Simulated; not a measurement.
# BFGeH4S: single point in a Gaussian basis

The task is a single point in a Gaussian basis, for BFGeH4S. SMILES: F[BH][GeH2][SH].

Computed with an electronic-structure code through its Python package. Level of theory: wB97/def2-TZVP.

### Step 1. The system

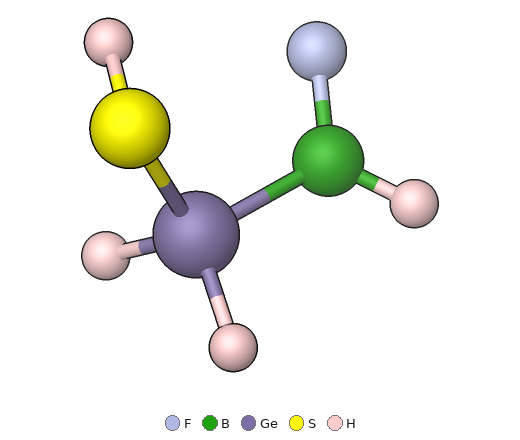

The structure that the script starts from, seen from a chosen angle (fluorine light blue, boron green, germanium purple, sulfur yellow, hydrogen pink).

No structure file is read: the coordinates are typed or built in the script.

### Step 2. The script

bfgeh4s.py reads:

```python
"""Single point of BFGeH4S."""

import dft as az

BASIS = "def2-TZVP"

geometry = (
    az.Crystal.molecule()
    .atom("F", [-1.5206, -1.5793, 0.5598])
    .atom("B", [-0.8527, -0.3884, 1.0443])
    .atom("Ge", [0.2326, 0.7297, -0.2292])
    .atom("S", [1.9076, -0.5369, -1.1381])
    .atom("H", [-0.9039, -0.1092, 2.1725])
    .atom("H", [-0.6431, 1.3273, -1.3289])
    .atom("H", [0.9601, 1.8874, 0.5744])
    .atom("H", [0.9121, -1.3876, -1.7108])
)

job = (
    geometry.calculation()
    .basis(gaussian=BASIS)
    .functional(az.LibraryFunctional("wB97"))
)
print(job.to_yaml())
res = job.run(threads=1)
data = res.report

print(f"E = {data['free_energy_ev']:.6f} eV = {data['free_energy_ev'] / 27.211386246:.7f} Ha")
print("converged:", data["converged"], " doubts:", data["published_state_doubts"] or "none")

field = data["mean_field"]
print("<S^2> =", round(abs(field["state"]["spin_squared"]), 4), " all-electron relativity setting:", field["relativity"])
print("passes:", field["passes"])
if "symmetry" in field:
    print("occupied orbitals by irrep:", field["symmetry"]["occupied"])
```

### Step 3. Launch

Started as:

```
$ python bfgeh4s.py
```

Standard output:

```text
crystal:
  periodic: [false, false, false]
  atoms:
    - { symbol: F, position_ang: [-1.5206, -1.5793, 0.5598] }
    - { symbol: B, position_ang: [-0.8527, -0.3884, 1.0443] }
    - { symbol: Ge, position_ang: [0.2326, 0.7297, -0.2292] }
    - { symbol: S, position_ang: [1.9076, -0.5369, -1.1381] }
    - { symbol: H, position_ang: [-0.9039, -0.1092, 2.1725] }
    - { symbol: H, position_ang: [-0.6431, 1.3273, -1.3289] }
    - { symbol: H, position_ang: [0.9601, 1.8874, 0.5744] }
    - { symbol: H, position_ang: [0.9121, -1.3876, -1.7108] }
basis:
  gaussian:
    orbitals: def2-TZVP
hamiltonian:
  xc:
    name: wB97

E = -70818.283800 eV = -2602.5239273 Ha
converged: True  doubts: none
<S^2> = 0.0  all-electron relativity setting: none
passes: {'evaluations': 16, 'products': 17}
occupied orbitals by irrep: [{'A': 33}, {'A': 33}]
```

Wall time 13 s (1 thread of Intel Xeon Platinum 8488C (Sapphire Rapids), shared host); peak memory 0.38 GiB.

Lines on the test bed's own set-up are left out of the output.

A comment line of the script is reworded here; the code is as run.

### Step 4. What the engine kept of the run

From the engine's report, whether the script printed it or not:

| item | value |
| --- | --- |
| SCF cycles in all | 18 |
| orbitals | 171 |
| total energy (eV) | -70818.28380 |

### Step 5. The command-line twin

Run from a file, the same calculation prints its log.

input.yaml reads:

```yaml
crystal:
  periodic: [false, false, false]
  atoms:
    - { symbol: F, position_ang: [-1.5206, -1.5793, 0.5598] }
    - { symbol: B, position_ang: [-0.8527, -0.3884, 1.0443] }
    - { symbol: Ge, position_ang: [0.2326, 0.7297, -0.2292] }
    - { symbol: S, position_ang: [1.9076, -0.5369, -1.1381] }
    - { symbol: H, position_ang: [-0.9039, -0.1092, 2.1725] }
    - { symbol: H, position_ang: [-0.6431, 1.3273, -1.3289] }
    - { symbol: H, position_ang: [0.9601, 1.8874, 0.5744] }
    - { symbol: H, position_ang: [0.9121, -1.3876, -1.7108] }
basis:
  gaussian: { orbitals: def2-TZVP }
hamiltonian:
  xc: { name: wB97 }
```

Started as:

```
$ dft run input.yaml --threads 1 --pin off --max-ram 4096MiB --backend cpu --events-out ev --progress --plain --runs-dir out
```

Standard output, cut to the lines that bear on the results:

```text
Warning: RAYON_NUM_THREADS=1 ignored (pool sized by the plan → 1); use --threads N
[...]
Functional definition: wB97
[...]
      + integral(e_c_pw_opposite_spin*poly(b97_u_opposite, 1, cos1, cos2, cos3, cos4))
1120 factors; their error is unknown
354 factors; integrals over basis functions are off by at most 1.7e-5 eV
[...]
mean field -70818.28381125 eV, -2602.5239277067 hartree, gradient 3.0e-5 eV, S^2 0.000000; 0 other end points of the search recorded, 0 dependent functions left out
reference -70818.28380044 eV, -2602.5239273092 hartree; 33, 33 occupied and 138, 138 virtual orbitals, 1120 factors
Total energy: -70818.28380044 eV, -2602.5239273092 hartree
```

Wall time 10 s (1 thread of Intel Xeon Platinum 8488C (Sapphire Rapids), shared host); peak memory 0.33 GiB.

Script and command line differ by 0.000 meV in the energy.

### Step 6. What came out

| quantity | value |
| --- | --- |
| total energy | -70818.2838 eV |

**Reading.** The run converged in 18 cycles with 171 orbitals. The geometry is a force-field or estimated start, not a minimum of this method, and the basis set is short of its limit.
